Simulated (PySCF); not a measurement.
# C₂H₆Cl₃NSn: NMR shieldings

Aim: compute the NMR shieldings of C₂H₆Cl₃NSn (`CC[NH][Sn]([Cl])([Cl])[Cl]`).

Computed with PySCF 2.14.0 and routines of our own; the level stands in each step. Atoms count from 0.

### 1 The system as given

13 atoms, charge 0, multiplicity 1; geometry from: GFN2-xTB.

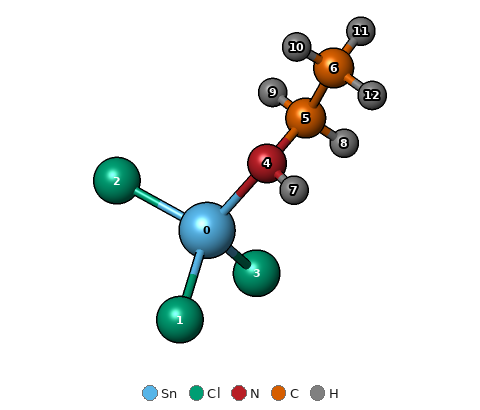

The starting geometry (tin blue, chlorine teal, nitrogen red, carbon orange, hydrogen grey); sticks join atoms by distance alone.

### 2 Geometry optimisation at PBE0-D3(BJ)/def2-SVP

What the job is given:

```
{"job": {"xc": "PBE0", "basis": "def2-SVP", "d3": "d3bj", "grid": 1, "maxiter": 30, "shake": 0.03, "kind": "geom"}, "charge": 0, "multiplicity": 1}
Sn     0.563520     1.720420     1.278810
Cl     0.300040     1.872220     3.573370
Cl     2.627450     2.278310     0.677610
Cl    -0.764640     3.454440     0.291030
N      0.087270    -0.175490     0.576790
C     -0.232040    -0.348800    -0.796810
C     -0.273840    -1.871770    -1.042870
H     -0.627570    -0.492500     1.158640
H     -1.169710     0.124440    -1.034070
H      0.580240     0.056070    -1.356650
H      0.600100    -2.351000    -0.718900
H     -0.456800    -2.043410    -2.081180
H     -1.203400    -2.275040    -0.503570
```

On the command line:

```
$ OMP_NUM_THREADS=1 python heavy_run.py task.json out
```

The driver reads the jobs from task.json and runs them one after another.

Log:

```text
step   0  E = -1728.46630072  max force = 0.064516
step   1  E = -1728.48308129  max force = 0.011788
step   2  E = -1728.48382680  max force = 0.003373
step   3  E = -1728.48401901  max force = 0.002389
step   4  E = -1728.48400569  max force = 0.004967
step   5  E = -1728.48408989  max force = 0.002903
step   6  E = -1728.48417205  max force = 0.001420
step   7  E = -1728.48418272  max force = 0.001588
step   8  E = -1728.48419711  max force = 0.001309
step   9  E = -1728.48420725  max force = 0.001211
step  10  E = -1728.48421223  max force = 0.001027
step  11  E = -1728.48421481  max force = 0.000923
step  12  E = -1728.48421611  max force = 0.000874
step  13  E = -1728.48421676  max force = 0.000853
step  14  E = -1728.48421715  max force = 0.000841
step  15  E = -1728.48421756  max force = 0.000829
step  16  E = -1728.48421795  max force = 0.000818
step  17  E = -1728.48421833  max force = 0.000806
step  18  E = -1728.48421873  max force = 0.000796
step  19  E = -1728.48421912  max force = 0.000787
step  20  E = -1728.48421953  max force = 0.000776
step  21  E = -1728.48421993  max force = 0.000767
step  22  E = -1728.48422034  max force = 0.000758
step  23  E = -1728.48422074  max force = 0.000750
step  24  E = -1728.48422114  max force = 0.000739
step  25  E = -1728.48422153  max force = 0.000732
step  26  E = -1728.48422193  max force = 0.000724
step  27  E = -1728.48422231  max force = 0.000718
step  28  E = -1728.48422270  max force = 0.000710
step  29  E = -1728.48422308  max force = 0.000704
step  30  E = -1728.48422347  max force = 0.000698
optimisation not converged
```

Run time: 5.5 min. Hardware: 1 thread of Intel Xeon 6975P-C, shared host; peak memory 0.64 GiB.

Step by step:

```tsv
step	energy from step 0 (eV)	largest force component (eV/Å)
0	0.0000	3.3175
1	-0.4566	0.6062
2	-0.4769	0.1734
3	-0.4821	0.1228
4	-0.4818	0.2554
5	-0.4841	0.1493
6	-0.4863	0.0730
7	-0.4866	0.0817
8	-0.4870	0.0673
9	-0.4873	0.0623
10	-0.4874	0.0528
11	-0.4875	0.0475
12	-0.4875	0.0449
13	-0.4875	0.0439
14	-0.4875	0.0432
15	-0.4875	0.0426
16	-0.4876	0.0421
17	-0.4876	0.0414
18	-0.4876	0.0409
19	-0.4876	0.0405
20	-0.4876	0.0399
21	-0.4876	0.0394
22	-0.4876	0.0390
23	-0.4876	0.0386
24	-0.4876	0.0380
25	-0.4877	0.0376
26	-0.4877	0.0372
27	-0.4877	0.0369
28	-0.4877	0.0365
29	-0.4877	0.0362
30	-0.4877	0.0359
```

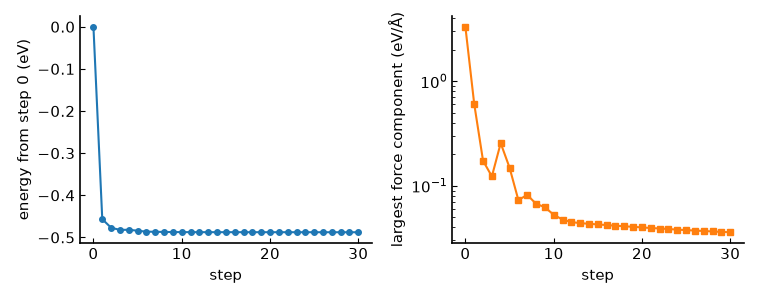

Energy and largest force along the relaxation.

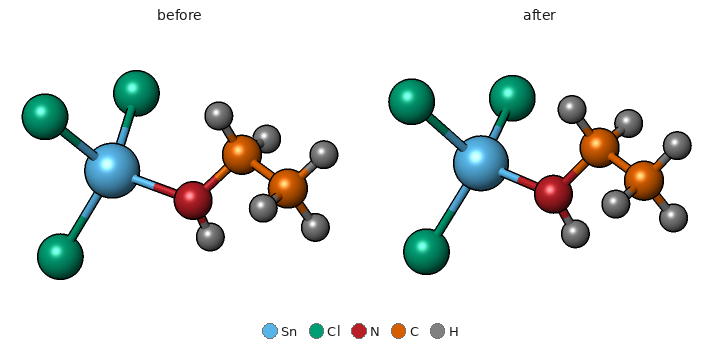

Before and after, at one scale.

Close pairs (by a distance rule), those that changed most:

```tsv
bond	before (Å)	after (Å)	change (Å)
Sn0–Cl2	2.221	2.322	+0.101
Sn0–N4	2.077	2.007	-0.070
Sn0–Cl3	2.397	2.336	-0.061
C6–H10	1.048	1.100	+0.052
C6–H12	1.148	1.102	-0.046
N4–H7	0.975	1.020	+0.045
N4–C5	1.421	1.458	+0.037
C5–H9	1.066	1.103	+0.037
```

The end geometry stands in the next job.

The optimisation stopped before it met its thresholds, so this geometry is not quite a stationary point, and what follows inherits that.

```tsv
at the end point	value
point group (found at 0.08 Å tolerance)	C1
rotational constants (GHz, main isotopes)	1.017, 0.637, 0.633
dipole moment (D)	3.20
```

### 3 NMR shieldings: PBE0/pcSseg-1 Sn:us-x2c-TZVPall-2c, spin–orbit

What the job is given:

```
{"job": {"kind": "hnmr", "xc": "PBE0", "basis": {"default": "pcSseg-1", "Sn": "us-x2c-TZVPall-2c"}, "rel": "so"}, "charge": 0, "multiplicity": 1}
Sn     0.291333     1.785716     1.267095
Cl     0.157640     1.851463     3.585843
Cl     2.396225     2.472346     0.567575
Cl    -1.234257     3.346643     0.434158
N      0.009559    -0.098682     0.637542
C     -0.110174    -0.371454    -0.789630
C     -0.126478    -1.868901    -1.034599
H     -0.708931    -0.567594     1.188254
H     -1.005561     0.090512    -1.250377
H      0.765314     0.071408    -1.294527
H      0.768606    -2.340488    -0.603123
H     -0.158986    -2.089698    -2.112028
H     -1.013671    -2.333381    -0.573985
```

Method: PBE0/pcSseg-1 Sn:us-x2c-TZVPall-2c GIAO NMR shielding, X2C with spin-orbit coupling, screened-nuclear two-electron part, Gaussian nuclei, gas phase.

Log:

```text
spin-free SCF
coarse grid: 57288 points
cycle   1  E = -7694.5922451087  dE =  2.909e-01  |g| = 5.910e-01  |ddm| = 1.669e+02
cycle   2  E = -7694.5253764158  dE =  6.687e-02  |g| = 8.334e-01  |ddm| = 1.458e+00
cycle   3  E = -7694.6723019393  dE = -1.469e-01  |g| = 9.262e-02  |ddm| = 8.834e-01
cycle   4  E = -7694.6733620628  dE = -1.060e-03  |g| = 4.693e-02  |ddm| = 1.211e-01
cycle   5  E = -7694.6737684338  dE = -4.064e-04  |g| = 1.967e-02  |ddm| = 5.545e-02
cycle   6  E = -7694.6738486132  dE = -8.018e-05  |g| = 2.410e-03  |ddm| = 1.801e-02
cycle   7  E = -7694.6738497264  dE = -1.113e-06  |g| = 7.682e-04  |ddm| = 2.766e-03
final grid: 114928 points
cycle   8  E = -7694.6721565086  dE = -7.547e-07  |g| = 1.460e-03  |ddm| = 2.063e-03
cycle   9  E = -7694.6721563435  dE =  1.651e-07  |g| = 1.243e-03  |ddm| = 1.849e-03
cycle  10  E = -7694.6721566464  dE = -3.029e-07  |g| = 5.247e-04  |ddm| = 1.485e-03
cycle  11  E = -7694.6721566990  dE = -5.264e-08  |g| = 2.069e-04  |ddm| = 5.621e-04
cycle  12  E = -7694.6721567085  dE = -9.533e-09  |g| = 1.018e-05  |ddm| = 1.647e-04
converged SCF energy = -7694.6721567085
two-component SCF
cycle   1  E = -7694.0226168438  dE = -7.694e+03  |FDS-SDF| = 4.462e+01
cycle   2  E = -7695.4994478131  dE = -1.477e+00  |FDS-SDF| = 3.223e-01
cycle   3  E = -7695.4998907610  dE = -4.429e-04  |FDS-SDF| = 8.760e-03
cycle   4  E = -7695.4998976286  dE = -6.868e-06  |FDS-SDF| = 4.137e-03
cycle   5  E = -7695.4998987878  dE = -1.159e-06  |FDS-SDF| = 1.355e-03
cycle   6  E = -7695.4998991495  dE = -3.617e-07  |FDS-SDF| = 4.521e-04
cycle   7  E = -7695.4998992325  dE = -8.303e-08  |FDS-SDF| = 1.903e-04
cycle   8  E = -7695.4998992483  dE = -1.583e-08  |FDS-SDF| = 8.093e-05
converged, E = -7695.4998992483

Field gradients (au) and densities at the nuclei (bohr^-3)
atom        Vxx        Vyy        Vzz        centre      nuclear mean
  0 Sn     0.6777     1.0735    -1.7512     174462.871     173252.424
  1 Cl    -1.2602    -1.3419     2.6021       2817.208       2817.156
  2 Cl    -1.2311    -1.3603     2.5914       2817.205       2817.154
  3 Cl    -1.2308    -1.2617     2.4925       2817.212       2817.160
  4 N      0.4541     0.5925    -1.0466        185.811        185.811
  5 C     -0.1118    -0.1602     0.2720        114.371        114.371
  6 C     -0.0153    -0.0475     0.0628        114.430        114.429
  7 H     -0.1578    -0.2282     0.3860          0.370          0.370
  8 H     -0.1276    -0.1414     0.2691          0.388          0.388
  9 H     -0.1272    -0.1481     0.2753          0.387          0.387
 10 H     -0.1422    -0.1482     0.2904          0.378          0.378
 11 H     -0.1418    -0.1500     0.2918          0.379          0.379
 12 H     -0.1387    -0.1494     0.2881          0.381          0.381
without picture change
  0 Sn                          -1.9397                    356107.289

Core orbital energies (eV)
atom   shell        mean    spread
  0 Sn 1s       -29056.169   0.000
  0 Sn 2s        -4411.423   0.000
  0 Sn 3s         -863.078   0.000
  0 Sn 4s         -142.567   0.000
  0 Sn 5s          -20.379   0.000
  0 Sn 2p1/2     -4117.568   0.000
  0 Sn 2p3/2     -3887.393   0.013
  0 Sn 3p1/2      -743.523   0.000
  0 Sn 3p3/2      -701.039   0.040
  0 Sn 4p1/2      -102.329   0.000
  0 Sn 4p3/2       -94.667   0.066
  0 Sn 3d3/2      -490.228   0.038
  0 Sn 3d5/2      -481.623   0.050
  0 Sn 4d3/2       -31.302   0.060
  0 Sn 4d5/2       -30.247   0.123
  1 Cl 1s        -2777.748   0.000
  1 Cl 2s         -261.428   0.000
  1 Cl 3s          -23.113   0.000
  1 Cl 2p1/2      -199.270   0.000
  1 Cl 2p3/2      -197.588   0.118
  2 Cl 1s        -2777.686   0.000
  2 Cl 2s         -261.368   0.000
  2 Cl 3s          -23.073   0.000
  2 Cl 2p1/2      -199.210   0.000
  2 Cl 2p3/2      -197.527   0.117
  3 Cl 1s        -2777.599   0.000
  3 Cl 2s         -261.281   0.000
  3 Cl 3s          -22.977   0.000
  3 Cl 2p1/2      -199.123   0.000
  3 Cl 2p3/2      -197.440   0.114

Shielding tensors (ppm)
atom      isotropic    diamagn.    paramagn.     s11        s22        s33       span
  0 Sn     3498.32     4739.79    -1241.48    3388.66    3476.12    3630.17     241.50
  1 Cl      858.86     1122.66     -263.80     739.52     801.44    1035.62     296.10
  2 Cl      862.30     1123.33     -261.03     723.60     825.69    1037.62     314.02
  3 Cl      829.34     1123.23     -293.89     674.07     789.73    1024.22     350.15
  4 N       176.50      321.58     -145.08     124.12     153.96     251.42     127.30
  5 C       141.98      245.76     -103.77     119.72     135.95     170.28      50.56
  6 C       164.01      246.16      -82.15     146.15     159.28     186.61      40.45
  7 H        29.89       33.25       -3.36      21.12      29.35      39.21      18.09
  8 H        28.01       30.86       -2.85      20.70      29.32      34.00      13.31
  9 H        28.29       31.43       -3.14      21.65      29.96      33.25      11.60
 10 H        29.89       28.73        1.16      25.68      28.45      35.55       9.87
 11 H        29.96       27.58        2.38      25.34      26.74      37.79      12.45
 12 H        30.25       29.01        1.24      25.97      28.62      36.16      10.20
```

Run time: 4 min. Hardware: 1 thread of Intel Xeon 6975P-C, shared host; peak memory 1.7 GiB.

In short:

```tsv
quantity	value
energy from spin-orbit coupling	-0.8277 Eh
```

### 4 NMR shieldings: PBE0/pcSseg-1 Sn:us-x2c-TZVPall-2c, spin-free

The job, as its differences from that of step 3:

```diff
@@ -1,2 +1,2 @@
-{"job": {"kind": "hnmr", "xc": "PBE0", "basis": {"default": "pcSseg-1", "Sn": "us-x2c-TZVPall-2c"}, "rel": "so"}, "charge": 0, "multiplicity": 1}
+{"job": {"kind": "hnmr", "xc": "PBE0", "basis": {"default": "pcSseg-1", "Sn": "us-x2c-TZVPall-2c"}, "rel": "sf"}, "charge": 0, "multiplicity": 1}
 Sn     0.291333     1.785716     1.267095
```

Level: PBE0/pcSseg-1 Sn:us-x2c-TZVPall-2c GIAO NMR shielding, spin-free X2C, Gaussian nuclei, gas phase.

Log:

```text
spin-free SCF
coarse grid: 57288 points
cycle   1  E = -7694.5922451087  dE =  2.909e-01  |g| = 5.910e-01  |ddm| = 1.669e+02
cycle   2  E = -7694.5253764158  dE =  6.687e-02  |g| = 8.334e-01  |ddm| = 1.458e+00
cycle   3  E = -7694.6723019393  dE = -1.469e-01  |g| = 9.262e-02  |ddm| = 8.834e-01
cycle   4  E = -7694.6733620628  dE = -1.060e-03  |g| = 4.693e-02  |ddm| = 1.211e-01
cycle   5  E = -7694.6737684338  dE = -4.064e-04  |g| = 1.967e-02  |ddm| = 5.545e-02
cycle   6  E = -7694.6738486132  dE = -8.018e-05  |g| = 2.410e-03  |ddm| = 1.801e-02
cycle   7  E = -7694.6738497264  dE = -1.113e-06  |g| = 7.682e-04  |ddm| = 2.766e-03
final grid: 114928 points
cycle   8  E = -7694.6721565086  dE = -7.547e-07  |g| = 1.460e-03  |ddm| = 2.063e-03
cycle   9  E = -7694.6721563435  dE =  1.651e-07  |g| = 1.243e-03  |ddm| = 1.849e-03
cycle  10  E = -7694.6721566464  dE = -3.029e-07  |g| = 5.247e-04  |ddm| = 1.485e-03
cycle  11  E = -7694.6721566990  dE = -5.264e-08  |g| = 2.069e-04  |ddm| = 5.621e-04
cycle  12  E = -7694.6721567085  dE = -9.533e-09  |g| = 1.018e-05  |ddm| = 1.647e-04
converged SCF energy = -7694.6721567085
check of the scalar solution
cycle   1  E = -7694.6721567085  dE = -7.695e+03  |FDS-SDF| = 4.052e+00
cycle   2  E = -7694.6730062615  dE = -8.496e-04  |FDS-SDF| = 2.349e-03
cycle   3  E = -7694.6730062618  dE = -3.693e-10  |FDS-SDF| = 8.400e-05
converged, E = -7694.6730062618

Field gradients (au) and densities at the nuclei (bohr^-3)
atom        Vxx        Vyy        Vzz        centre      nuclear mean
  0 Sn     0.6764     1.0716    -1.7479     174362.375     173151.928
  1 Cl    -1.2588    -1.3407     2.5995       2817.223       2817.171
  2 Cl    -1.2298    -1.3591     2.5889       2817.221       2817.169
  3 Cl    -1.2296    -1.2604     2.4900       2817.227       2817.176
  4 N      0.4538     0.5922    -1.0460        185.811        185.811
  5 C     -0.1118    -0.1602     0.2720        114.371        114.371
  6 C     -0.0153    -0.0475     0.0628        114.430        114.429
  7 H     -0.1579    -0.2281     0.3860          0.370          0.370
  8 H     -0.1276    -0.1414     0.2691          0.388          0.388
  9 H     -0.1272    -0.1481     0.2753          0.387          0.387
 10 H     -0.1422    -0.1482     0.2904          0.378          0.378
 11 H     -0.1418    -0.1500     0.2918          0.379          0.379
 12 H     -0.1387    -0.1494     0.2881          0.381          0.381
without picture change
  0 Sn                          -1.9377                    356119.684

Core orbital energies (eV)
atom   shell        mean    spread
  0 Sn 1s       -29057.694   0.000
  0 Sn 2s        -4411.726   0.000
  0 Sn 3s         -863.150   0.000
  0 Sn 4s         -142.583   0.000
  0 Sn 5s          -20.379   0.000
  0 Sn 2p        -3961.379   0.021
  0 Sn 3p         -714.725   0.064
  0 Sn 4p          -97.132   0.108
  0 Sn 3d         -485.093   0.055
  0 Sn 4d          -30.674   0.185
  1 Cl 1s        -2777.747   0.000
  1 Cl 2s         -261.428   0.000
  1 Cl 3s          -23.114   0.000
  1 Cl 2p         -198.147   0.186
  2 Cl 1s        -2777.685   0.000
  2 Cl 2s         -261.367   0.000
  2 Cl 3s          -23.073   0.000
  2 Cl 2p         -198.087   0.186
  3 Cl 1s        -2777.598   0.000
  3 Cl 2s         -261.281   0.000
  3 Cl 3s          -22.977   0.000
  3 Cl 2p         -198.000   0.179

Shielding tensors (ppm)
atom      isotropic    diamagn.    paramagn.     s11        s22        s33       span
  0 Sn     2541.73     5136.46    -2594.73    2466.86    2541.17    2617.16     150.29
  1 Cl      863.59     1140.30     -276.71     739.11     802.45    1049.21     310.09
  2 Cl      867.14     1140.97     -273.83     723.17     826.91    1051.33     328.16
  3 Cl      833.69     1140.86     -307.17     673.42     790.69    1036.96     363.54
  4 N       177.14      321.33     -144.19     127.46     156.05     247.91     120.46
  5 C       141.66      245.46     -103.80     119.96     135.23     169.80      49.84
  6 C       163.61      245.81      -82.20     145.61     159.14     186.09      40.48
  7 H        29.95       33.27       -3.32      21.26      29.41      39.18      17.92
  8 H        28.00       30.86       -2.86      20.66      29.29      34.04      13.38
  9 H        28.28       31.43       -3.16      21.57      29.96      33.29      11.72
 10 H        29.87       28.73        1.14      25.64      28.43      35.55       9.91
 11 H        29.96       27.58        2.38      25.33      26.74      37.81      12.48
 12 H        30.23       29.01        1.22      25.93      28.60      36.16      10.24
```

Wall time 79 s (1 thread of Intel Xeon 6975P-C, shared host); peak memory 1.4 GiB.

### 5 Shieldings side by side

```tsv
run	Sn0	Cl2	Cl1	Cl3	N4	C6	C5	time
step 3, PBE0/pcSseg-1 Sn:us-x2c-TZVPall-2c, spin–orbit	3498.3	862.3	858.9	829.3	176.5	164.0	142.0	4 min
step 4, PBE0/pcSseg-1 Sn:us-x2c-TZVPall-2c, spin-free	2541.7	867.1	863.6	833.7	177.1	163.6	141.7	79 s
```

### 6 Outcome

| quantity | value |
| --- | --- |
| point group | C1 |
| rotational constants (main isotopes) | 1.02, 0.64, 0.63 GHz |
| energy from spin-orbit coupling (step 3, PBE0/pcSseg-1 Sn:us-x2c-TZVPall-2c, spin–orbit) | -0.8277 Eh |
| shieldings (step 3, PBE0/pcSseg-1 Sn:us-x2c-TZVPall-2c, spin–orbit) | Sn0 3498.3, Cl1 858.9, Cl2 862.3, Cl3 829.3, N4 176.5, C5 142.0, C6 164.0 ppm |
| shieldings (step 4, PBE0/pcSseg-1 Sn:us-x2c-TZVPall-2c, spin-free) | Sn0 2541.7, Cl1 863.6, Cl2 867.1, Cl3 833.7, N4 177.1, C5 141.7, C6 163.6 ppm |

**Reading.** The start was shaken at random, so part of the energy gained undoes that. The optimisation took 30 steps and gained 0.488 eV; among the close pairs (by a distance rule), Sn0–Cl2 changed most, from 2.221 to 2.322 Å. No frequency check was run at this level, so the end point may be a saddle. A contracted two-component basis is stiff near heavy nuclei, so the absolute shieldings of the heavy atoms from it are rough. In step 3, Cl3 has the widest tensor, 350 ppm. Sn0 moves most between the runs, by 957 ppm; the labels say what changes from run to run.
